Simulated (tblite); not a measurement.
# Geometry relaxation, with input and output: Ge26H34 (part 2 of 3)

Ge26H34; GFN2-xTB geometry optimisation, gas phase (tblite 0.8.0). 

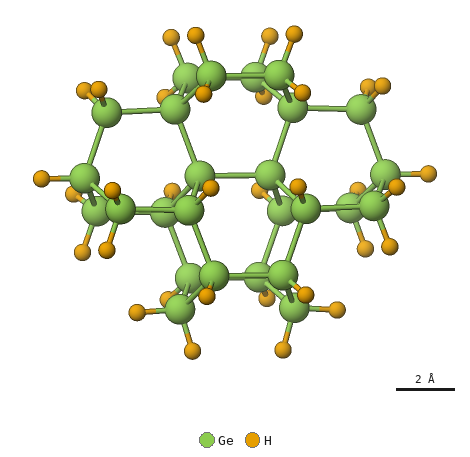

Figure 1. The geometry at step 7 of the log (ball-and-stick view, seen at a tilt).

## Trajectory as extended XYZ (Å, eV, eV/Å), 8 of the 24 frames kept, from step=0 to step=38
```
60
Properties=species:S:1:pos:R:3:forces:R:3 step=0 energy=-1845.50031
Ge    0.0049    0.3062   -5.3099   -0.0140   0.0260   0.2300
Ge   -2.0036   -0.8444   -2.0486    0.0490  -0.4480  -0.3510
Ge   -1.9952   -0.8493   -4.4906    0.2470   0.4550   0.0950
Ge   -0.0007   -4.3074   -2.0479   -0.0300   0.2930   0.2660
Ge   -0.0010    0.3068    5.3117    0.0140   0.0550  -0.2550
Ge   -0.0033    0.3075    1.2224    0.0340   0.1100  -0.0300
Ge    0.0001    0.3097   -1.2283   -0.0390   0.1050   0.0270
Ge   -1.9970   -0.8443    4.4931    0.2780   0.3530  -0.1940
Ge   -1.9977   -0.8491    2.0413   -0.0470  -0.3790   0.4430
Ge   -2.0032   -3.1576    1.2266    0.2150  -0.0110  -0.1650
Ge   -2.0025   -3.1580   -1.2271    0.2100   0.0570   0.1430
Ge   -0.0025   -4.3138    2.0417    0.0390   0.4530  -0.1770
Ge   -0.0034    2.6186   -2.0367    0.0080   0.4300  -0.4150
Ge    0.0022    2.6173   -4.4943   -0.0070  -0.5680   0.2060
Ge   -2.0026    3.7779    1.2252    0.2830  -0.2050  -0.5340
Ge   -0.0019    2.6185    4.4979   -0.0290  -0.5610  -0.2030
Ge   -2.0000    3.7747   -1.2241    0.2000  -0.1270   0.5300
Ge   -0.0011    2.6145    2.0407   -0.0100   0.4840   0.3730
Ge    1.9998   -0.8452   -2.0392    0.0040  -0.4550  -0.4390
Ge    2.0032   -0.8461   -4.4889   -0.3150   0.2960   0.1510
Ge    1.9981   -0.8432    4.4931   -0.2390   0.3490  -0.1590
Ge    1.9995   -0.8455    2.0415   -0.0510  -0.3840   0.4660
Ge    2.0038   -3.1522    1.2316   -0.2290  -0.0740  -0.1950
Ge    1.9962   -3.1611   -1.2265   -0.1400   0.0540   0.1890
Ge    2.0009    3.7754    1.2259   -0.2360  -0.2320  -0.5300
Ge    1.9943    3.7719   -1.2225   -0.1510  -0.1300   0.5010
H     0.0007    0.3103   -6.8390    0.0000  -0.0260  -0.0890
H    -3.2502   -0.1251   -1.5305   -0.0210   0.0690   0.0410
H    -3.2490   -0.1253   -5.0036    0.0990  -0.3040  -0.0530
H    -1.9993   -2.2890   -4.9982   -0.2070   0.1000  -0.0330
H     0.0036   -4.3112   -3.5728   -0.0020  -0.2340   0.0410
H    -0.0019   -5.7530   -1.5315    0.0030   0.1110  -0.2880
H    -0.0010    0.3081    6.8364   -0.0010  -0.0260   0.1400
H    -3.2475   -0.1270    5.0053    0.0460  -0.2680   0.0730
H    -1.9992   -2.2876    4.9983   -0.2030   0.1330   0.0310
H    -3.2491   -0.1235    1.5288    0.0200   0.0390  -0.0320
H    -3.2504   -3.8780    1.7309   -0.0890  -0.0420   0.0840
H    -3.2487   -3.8756   -1.7376   -0.0860  -0.0510  -0.0800
H     0.0011   -4.3157    3.5716   -0.0110  -0.2350  -0.0960
H    -0.0048   -5.7509    1.5329    0.0030   0.0050   0.2450
H    -1.2493    3.3368   -4.9978    0.2400   0.1220  -0.0870
H     1.2551    3.3335   -4.9979   -0.2360   0.1280  -0.0830
H    -1.9955    5.2163    1.7314   -0.2030  -0.1380   0.1130
H    -3.2470    3.0510    1.7332    0.0390   0.2540   0.1000
H    -1.2529    3.3408    5.0040    0.2510   0.1070   0.0720
H     1.2473    3.3407    4.9982   -0.2190   0.1240   0.0910
H    -1.9980    5.2154   -1.7356   -0.1910  -0.1780  -0.0940
H    -3.2499    3.0541   -1.7327    0.0610   0.2470  -0.0950
H     3.2512   -0.1253   -1.5315    0.0110   0.0640   0.0510
H     3.2515   -0.1250   -4.9996   -0.0340  -0.2740  -0.0830
H     1.9995   -2.2967   -4.9985    0.2130   0.2160  -0.0010
H     3.2562   -0.1244    5.0013   -0.0970  -0.2930   0.0610
H     2.0000   -2.2898    5.0017    0.2050   0.1710   0.0130
H     3.2462   -0.1273    1.5287    0.0420   0.0770  -0.0580
H     3.2503   -3.8790    1.7365    0.0630  -0.0270   0.0740
H     3.2491   -3.8751   -1.7344    0.0570  -0.0340  -0.0760
H     2.0070    5.2096    1.7331    0.1800  -0.0930   0.1190
H     3.2523    3.0591    1.7343   -0.0580   0.2360   0.0900
H     2.0005    5.2146   -1.7310    0.1810  -0.1830  -0.0920
H     3.2487    3.0535   -1.7360   -0.1000   0.2600  -0.0740
60
Properties=species:S:1:pos:R:3:forces:R:3 step=3 energy=-1845.84034
Ge    0.0038    0.3069   -5.2979    0.0070  -0.0440  -0.2090
Ge   -2.0013   -0.8800   -2.0751   -0.0080   0.0740   0.0940
Ge   -1.9740   -0.8152   -4.4865   -0.0090  -0.1050  -0.0870
Ge   -0.0026   -4.2824   -2.0280    0.0240   0.0080  -0.0670
Ge    0.0005    0.3095    5.2982    0.0050  -0.0600   0.2210
Ge   -0.0011    0.3196    1.2261   -0.0170   0.0700   0.1580
Ge   -0.0024    0.3206   -1.2318    0.0210   0.0530  -0.1430
Ge   -1.9746   -0.8166    4.4820   -0.0400  -0.0490   0.1400
Ge   -2.0020   -0.8801    2.0745    0.0300   0.0380  -0.1410
Ge   -1.9910   -3.1608    1.2150   -0.1560  -0.0500   0.0610
Ge   -1.9909   -3.1569   -1.2172   -0.1590  -0.0910  -0.0520
Ge    0.0005   -4.2794    2.0274   -0.0140  -0.0980   0.0270
Ge   -0.0024    2.6560   -2.0695    0.0090   0.0030   0.0640
Ge    0.0018    2.5731   -4.4827    0.0030   0.1130  -0.1650
Ge   -1.9802    3.7627    1.1899   -0.0300   0.0480   0.2870
Ge   -0.0035    2.5755    4.4860    0.0200   0.1270   0.1480
Ge   -1.9837    3.7645   -1.1890    0.0010   0.0070  -0.2850
Ge   -0.0015    2.6552    2.0705    0.0120  -0.0280  -0.0430
Ge    2.0012   -0.8816   -2.0722   -0.0110   0.0700   0.1300
Ge    1.9780   -0.8217   -4.4810    0.0480  -0.0090  -0.1230
Ge    1.9782   -0.8157    4.4845    0.0140  -0.0450   0.1220
Ge    1.9975   -0.8772    2.0763    0.0180   0.0280  -0.1500
Ge    1.9905   -3.1602    1.2175    0.1620  -0.0300   0.0670
Ge    1.9893   -3.1598   -1.2130    0.1280  -0.0790  -0.0700
Ge    1.9819    3.7591    1.1909    0.0190   0.0730   0.2830
Ge    1.9815    3.7618   -1.1892   -0.0180   0.0170  -0.2640
H     0.0008    0.3079   -6.8415    0.0020  -0.0060   0.1070
H    -3.2462   -0.1228   -1.5298    0.1610  -0.1020  -0.0840
H    -3.2400   -0.1550   -5.0100    0.0120  -0.1180  -0.0720
H    -2.0196   -2.2705   -4.9994   -0.0850   0.2720   0.0260
H     0.0033   -4.3347   -3.5631   -0.0030  -0.1100   0.1720
H    -0.0017   -5.7402   -1.5612   -0.0010   0.0960  -0.1660
H    -0.0011    0.3059    6.8429    0.0000  -0.0030  -0.1170
H    -3.2415   -0.1545    5.0125    0.0490  -0.1370   0.0490
H    -2.0191   -2.2675    4.9996   -0.0840   0.2440  -0.0220
H    -3.2426   -0.1231    1.5286    0.1340  -0.0870   0.0790
H    -3.2537   -3.8802    1.7372    0.1010   0.0200  -0.0100
H    -3.2515   -3.8782   -1.7434    0.1030   0.0260   0.0140
H     0.0001   -4.3389    3.5588   -0.0020  -0.1030  -0.1330
H    -0.0045   -5.7442    1.5597    0.0050   0.1660   0.1800
H    -1.2206    3.3457   -5.0050    0.2370  -0.0310  -0.0140
H     1.2266    3.3429   -5.0045   -0.2410  -0.0290  -0.0080
H    -2.0164    5.1967    1.7394   -0.1210  -0.2060  -0.0340
H    -3.2388    3.0788    1.7405    0.1290   0.1830  -0.0200
H    -1.2238    3.3485    5.0099    0.2240  -0.0290   0.0110
H     1.2201    3.3495    5.0055   -0.2390  -0.0370   0.0090
H    -2.0179    5.1937   -1.7422   -0.1210  -0.1720   0.0290
H    -3.2402    3.0811   -1.7398    0.1150   0.1740   0.0150
H     3.2464   -0.1233   -1.5298   -0.1610  -0.1000  -0.0840
H     3.2457   -0.1536   -5.0075   -0.0680  -0.1540  -0.0480
H     2.0205   -2.2704   -4.9977    0.0920   0.2240   0.0090
H     3.2462   -0.1538    5.0078   -0.0360  -0.1320   0.0610
H     2.0203   -2.2665    5.0014    0.0890   0.2420  -0.0210
H     3.2438   -0.1242    1.5268   -0.1650  -0.1010   0.0910
H     3.2516   -3.8799    1.7420   -0.0980   0.0180  -0.0090
H     3.2501   -3.8767   -1.7400   -0.0890   0.0150   0.0090
H     2.0254    5.1934    1.7413    0.1050  -0.2100  -0.0430
H     3.2430    3.0844    1.7410   -0.1170   0.1550  -0.0140
H     2.0194    5.1925   -1.7376    0.1160  -0.1710   0.0250
H     3.2363    3.0811   -1.7415   -0.0970   0.1600   0.0080
60
Properties=species:S:1:pos:R:3:forces:R:3 step=7 energy=-1845.97312
Ge    0.0038    0.3014   -5.3201   -0.0160  -0.0130   0.0250
Ge   -1.9858   -0.8802   -2.0712    0.0840  -0.0770  -0.0430
Ge   -1.9708   -0.8082   -4.4879   -0.0090   0.0910   0.0200
Ge   -0.0003   -4.2677   -2.0255   -0.0150   0.0100   0.0440
Ge    0.0003    0.3036    5.3219    0.0030  -0.0090  -0.0350
Ge   -0.0019    0.3333    1.2398    0.0150   0.0130  -0.1180
Ge    0.0001    0.3338   -1.2426   -0.0160   0.0170   0.1180
Ge   -1.9712   -0.8069    4.4875   -0.0120   0.0690  -0.0490
Ge   -1.9837   -0.8824    2.0674    0.0440  -0.0540   0.0760
Ge   -2.0040   -3.1662    1.2170    0.0390   0.0170  -0.0150
Ge   -2.0043   -3.1647   -1.2183    0.0410   0.0330   0.0060
Ge   -0.0011   -4.2713    2.0234    0.0110   0.0620  -0.0190
Ge   -0.0010    2.6560   -2.0822    0.0000  -0.0010  -0.0970
Ge    0.0018    2.5647   -4.4983    0.0010  -0.0780  -0.0280
Ge   -1.9684    3.7594    1.2006    0.0210  -0.0160  -0.0530
Ge   -0.0018    2.5673    4.5007   -0.0090  -0.0750   0.0340
Ge   -1.9692    3.7585   -1.2003   -0.0140   0.0080   0.0430
Ge    0.0006    2.6541    2.0842   -0.0060   0.0200   0.0840
Ge    1.9841   -0.8816   -2.0663   -0.0660  -0.0770  -0.0680
Ge    1.9746   -0.8084   -4.4846    0.0050   0.0390   0.0310
Ge    1.9732   -0.8053    4.4873    0.0240   0.0640  -0.0340
Ge    1.9833   -0.8812    2.0678   -0.0860  -0.0520   0.0820
Ge    2.0036   -3.1639    1.2199   -0.0450  -0.0080  -0.0230
Ge    2.0012   -3.1666   -1.2162   -0.0180   0.0320   0.0210
Ge    1.9708    3.7580    1.2025   -0.0080  -0.0270  -0.0540
Ge    1.9668    3.7571   -1.1983    0.0330   0.0070   0.0330
H     0.0013    0.3058   -6.8425    0.0020  -0.0010  -0.1120
H    -3.2200   -0.1386   -1.5452   -0.0220   0.0240  -0.0010
H    -3.2392   -0.1852   -5.0314   -0.0290  -0.0030  -0.0460
H    -2.0431   -2.2300   -5.0046   -0.0180  -0.0630  -0.0540
H     0.0026   -4.3637   -3.5383    0.0000  -0.0120  -0.0650
H    -0.0017   -5.7244   -1.6020    0.0020  -0.0380  -0.0180
H    -0.0010    0.3044    6.8432    0.0010   0.0000   0.1250
H    -3.2394   -0.1851    5.0318   -0.0340   0.0000   0.0460
H    -2.0424   -2.2293    5.0049   -0.0170  -0.0540   0.0530
H    -3.2198   -0.1377    1.5433   -0.0020   0.0090   0.0070
H    -3.2459   -3.8852    1.7441   -0.0350  -0.0380   0.0500
H    -3.2445   -3.8834   -1.7496   -0.0340  -0.0410  -0.0470
H    -0.0008   -4.3669    3.5377   -0.0030  -0.0130   0.0470
H    -0.0033   -5.7248    1.6000    0.0030  -0.0740   0.0080
H    -1.1788    3.3518   -5.0201   -0.0530   0.0620  -0.0720
H     1.1846    3.3498   -5.0183    0.0540   0.0630  -0.0700
H    -2.0494    5.1700    1.7434   -0.0340   0.0540   0.0270
H    -3.2251    3.1160    1.7471   -0.0440  -0.0080   0.0300
H    -1.1837    3.3543    5.0231   -0.0430   0.0540   0.0620
H     1.1797    3.3552    5.0198    0.0550   0.0610   0.0720
H    -2.0504    5.1702   -1.7457   -0.0310   0.0320  -0.0170
H    -3.2282    3.1161   -1.7469   -0.0260  -0.0030  -0.0230
H     3.2198   -0.1392   -1.5445    0.0190   0.0210   0.0020
H     3.2421   -0.1869   -5.0276    0.0450   0.0050  -0.0520
H     2.0454   -2.2324   -5.0042    0.0160  -0.0280  -0.0410
H     3.2443   -0.1843    5.0289    0.0200  -0.0040   0.0430
H     2.0445   -2.2282    5.0065    0.0170  -0.0440   0.0470
H     3.2176   -0.1400    1.5429    0.0280   0.0240  -0.0040
H     3.2442   -3.8852    1.7487    0.0280  -0.0340   0.0460
H     3.2438   -3.8828   -1.7467    0.0290  -0.0380  -0.0470
H     2.0542    5.1681    1.7439    0.0300   0.0640   0.0300
H     3.2295    3.1160    1.7474    0.0360  -0.0090   0.0270
H     2.0504    5.1696   -1.7420    0.0290   0.0300  -0.0170
H     3.2257    3.1143   -1.7488    0.0130   0.0040  -0.0150
60
Properties=species:S:1:pos:R:3:forces:R:3 step=12 energy=-1846.00595
Ge    0.0010    0.2893   -5.3429    0.0260  -0.0070  -0.1020
Ge   -1.9610   -0.8926   -2.0759   -0.0930   0.0810  -0.0090
Ge   -1.9815   -0.7956   -4.4945   -0.0200  -0.0890  -0.0630
Ge   -0.0016   -4.2701   -2.0239    0.0260  -0.0490  -0.0650
Ge    0.0013    0.2913    5.3433   -0.0100  -0.0070   0.1150
Ge   -0.0001    0.3452    1.2237   -0.0250   0.0190   0.2500
Ge   -0.0020    0.3453   -1.2242    0.0290   0.0200  -0.2390
Ge   -1.9828   -0.7958    4.4915    0.0110  -0.0730   0.1060
Ge   -1.9650   -0.8924    2.0773   -0.0240   0.0530  -0.0380
Ge   -2.0079   -3.1698    1.2190   -0.0210  -0.0730   0.0160
Ge   -2.0079   -3.1682   -1.2219   -0.0230  -0.0890   0.0020
Ge   -0.0001   -4.2701    2.0244   -0.0220  -0.1020   0.0380
Ge    0.0000    2.6589   -2.1133    0.0000   0.0760  -0.0180
Ge    0.0020    2.5586   -4.5365   -0.0020   0.0870  -0.0790
Ge   -1.9683    3.7611    1.2048   -0.0300   0.0190  -0.0170
Ge   -0.0015    2.5621    4.5385    0.0130   0.0680   0.0720
Ge   -1.9728    3.7620   -1.2061    0.0300  -0.0130   0.0350
Ge    0.0003    2.6591    2.1145    0.0090   0.0540   0.0300
Ge    1.9622   -0.8943   -2.0753    0.0610   0.0870   0.0230
Ge    1.9848   -0.7993   -4.4918   -0.0020  -0.0290  -0.0760
Ge    1.9851   -0.7946    4.4931   -0.0230  -0.0660   0.0780
Ge    1.9599   -0.8917    2.0781    0.0950   0.0420  -0.0480
Ge    2.0061   -3.1725    1.2206    0.0270  -0.0310   0.0280
Ge    2.0079   -3.1694   -1.2180   -0.0050  -0.0920  -0.0260
Ge    1.9722    3.7593    1.2059    0.0130   0.0290  -0.0110
Ge    1.9732    3.7612   -1.2049   -0.0550  -0.0120   0.0460
H     0.0022    0.3046   -6.8766   -0.0010  -0.0100   0.0050
H    -3.2073   -0.1431   -1.5570    0.0510  -0.0350  -0.0250
H    -3.2532   -0.1918   -5.0576   -0.0100   0.0260  -0.0030
H    -2.0552   -2.2255   -5.0229    0.0100   0.0460   0.0030
H     0.0020   -4.3738   -3.5457   -0.0020   0.0310   0.0370
H    -0.0011   -5.7342   -1.6209   -0.0020  -0.0200   0.0110
H    -0.0006    0.3042    6.8792    0.0000  -0.0090  -0.0300
H    -3.2527   -0.1920    5.0560   -0.0210   0.0300   0.0060
H    -2.0542   -2.2243    5.0229    0.0080   0.0400  -0.0050
H    -3.2058   -0.1446    1.5558    0.0140  -0.0140   0.0160
H    -3.2472   -3.8977    1.7637    0.0280   0.0120   0.0080
H    -3.2457   -3.8964   -1.7677    0.0210   0.0120  -0.0110
H    -0.0022   -4.3768    3.5442    0.0020   0.0300  -0.0160
H    -0.0016   -5.7366    1.6177    0.0010   0.0170   0.0000
H    -1.1791    3.3712   -5.0513    0.0240  -0.0200  -0.0170
H     1.1848    3.3701   -5.0482   -0.0220  -0.0200  -0.0190
H    -2.0728    5.1761    1.7503   -0.0010   0.0030  -0.0100
H    -3.2332    3.1256    1.7573   -0.0020  -0.0130  -0.0070
H    -1.1831    3.3722    5.0510    0.0100  -0.0100   0.0230
H     1.1805    3.3740    5.0505   -0.0200  -0.0160   0.0190
H    -2.0734    5.1745   -1.7506   -0.0080   0.0330  -0.0020
H    -3.2343    3.1254   -1.7563   -0.0330  -0.0240  -0.0050
H     3.2065   -0.1442   -1.5548   -0.0450  -0.0310  -0.0250
H     3.2566   -0.1938   -5.0535    0.0060   0.0240  -0.0010
H     2.0578   -2.2246   -5.0212   -0.0070   0.0010  -0.0110
H     3.2550   -0.1913    5.0538    0.0360   0.0380   0.0140
H     2.0567   -2.2217    5.0232   -0.0070   0.0220   0.0030
H     3.2064   -0.1445    1.5540   -0.0580  -0.0370   0.0320
H     3.2446   -3.8972    1.7672   -0.0160   0.0030   0.0130
H     3.2453   -3.8962   -1.7653   -0.0170   0.0070  -0.0110
H     2.0750    5.1760    1.7509    0.0040  -0.0140  -0.0140
H     3.2365    3.1224    1.7575    0.0050  -0.0110  -0.0050
H     2.0724    5.1739   -1.7478    0.0100   0.0370  -0.0050
H     3.2310    3.1238   -1.7569    0.0550  -0.0320  -0.0150
60
Properties=species:S:1:pos:R:3:forces:R:3 step=19 energy=-1846.04121
Ge    0.0009    0.2810   -5.3920    0.0030  -0.0020  -0.0310
Ge   -1.9519   -0.8977   -2.0952    0.0020   0.0020   0.0280
Ge   -1.9941   -0.7943   -4.5219    0.0220  -0.0360  -0.0400
Ge    0.0007   -4.2932   -2.0329   -0.0060  -0.0160  -0.0030
Ge   -0.0003    0.2833    5.3932    0.0170  -0.0100   0.0200
Ge   -0.0004    0.3731    1.2569    0.0020   0.0290  -0.1040
Ge    0.0012    0.3744   -1.2535   -0.0180   0.0090   0.0940
Ge   -1.9922   -0.7937    4.5226   -0.0040  -0.0370   0.0240
Ge   -1.9521   -0.8986    2.0942   -0.0210   0.0000  -0.0080
Ge   -2.0083   -3.1904    1.2263   -0.0300   0.0280   0.0060
Ge   -2.0072   -3.1900   -1.2278   -0.0330   0.0180  -0.0180
Ge   -0.0028   -4.2936    2.0327    0.0150  -0.0380   0.0010
Ge   -0.0001    2.6921   -2.1676    0.0040   0.0160   0.0400
Ge    0.0021    2.5693   -4.6006   -0.0010   0.0250  -0.0360
Ge   -1.9750    3.7669    1.2090    0.0000   0.0090   0.0380
Ge    0.0001    2.5701    4.6017    0.0030   0.0430   0.0240
Ge   -1.9756    3.7662   -1.2093   -0.0070   0.0090  -0.0390
Ge    0.0010    2.6935    2.1678   -0.0080   0.0010  -0.0300
Ge    1.9511   -0.8982   -2.0936    0.0140  -0.0070   0.0150
Ge    1.9949   -0.7954   -4.5208   -0.0060  -0.0270  -0.0400
Ge    1.9942   -0.7928    4.5209   -0.0060  -0.0340   0.0430
Ge    1.9515   -0.8995    2.0933    0.0030   0.0050   0.0000
Ge    2.0060   -3.1906    1.2287    0.0280   0.0040  -0.0020
Ge    2.0074   -3.1906   -1.2270    0.0330   0.0230   0.0010
Ge    1.9770    3.7648    1.2103   -0.0020   0.0140   0.0250
Ge    1.9758    3.7655   -1.2083    0.0040   0.0100  -0.0420
H     0.0031    0.2975   -6.9296   -0.0010  -0.0050   0.0230
H    -3.1944   -0.1518   -1.5751   -0.0190  -0.0140  -0.0170
H    -3.2679   -0.1879   -5.0877    0.0190   0.0120   0.0060
H    -2.0663   -2.2223   -5.0540    0.0040   0.0250  -0.0140
H     0.0005   -4.3724   -3.5532    0.0000   0.0030   0.0000
H    -0.0008   -5.7600   -1.6386    0.0010  -0.0280  -0.0080
H     0.0002    0.2983    6.9293   -0.0010  -0.0040  -0.0070
H    -3.2692   -0.1879    5.0851    0.0310   0.0060  -0.0090
H    -2.0654   -2.2222    5.0536    0.0050   0.0270   0.0160
H    -3.1960   -0.1529    1.5741   -0.0070  -0.0180   0.0200
H    -3.2449   -3.9121    1.7935    0.0260   0.0110  -0.0130
H    -3.2451   -3.9122   -1.7960    0.0400   0.0170   0.0200
H    -0.0032   -4.3760    3.5532    0.0000   0.0040  -0.0030
H     0.0001   -5.7616    1.6356   -0.0020  -0.0070   0.0130
H    -1.1778    3.3905   -5.1042    0.0070  -0.0130  -0.0280
H     1.1837    3.3903   -5.1006   -0.0070  -0.0140  -0.0300
H    -2.1005    5.1866    1.7502   -0.0020  -0.0150  -0.0350
H    -3.2431    3.1285    1.7624    0.0220  -0.0060  -0.0300
H    -1.1820    3.3908    5.1009    0.0080  -0.0140   0.0320
H     1.1801    3.3931    5.1037   -0.0130  -0.0190   0.0290
H    -2.1020    5.1862   -1.7498   -0.0020  -0.0160   0.0340
H    -3.2447    3.1276   -1.7617    0.0270  -0.0030   0.0330
H     3.1931   -0.1531   -1.5715    0.0190  -0.0130  -0.0180
H     3.2720   -0.1896   -5.0839   -0.0350   0.0060   0.0120
H     2.0688   -2.2235   -5.0524   -0.0050   0.0230  -0.0140
H     3.2707   -0.1853    5.0849   -0.0380   0.0030  -0.0140
H     2.0682   -2.2212    5.0539   -0.0050   0.0330   0.0130
H     3.1930   -0.1538    1.5730    0.0240  -0.0090   0.0130
H     3.2435   -3.9131    1.7964   -0.0360   0.0170  -0.0170
H     3.2450   -3.9132   -1.7940   -0.0360   0.0160   0.0170
H     2.1018    5.1845    1.7507    0.0050  -0.0140  -0.0320
H     3.2440    3.1248    1.7624   -0.0150  -0.0060  -0.0270
H     2.1010    5.1860   -1.7489    0.0040  -0.0210   0.0360
H     3.2443    3.1263   -1.7621   -0.0290   0.0000   0.0330
```

The GFN2-xTB geometry optimisation behind this (60 atoms in its input) needed 16 s on 4 threads of Arm Neoverse N1, with a peak memory of 0.17 GiB. The host was shared with other jobs.
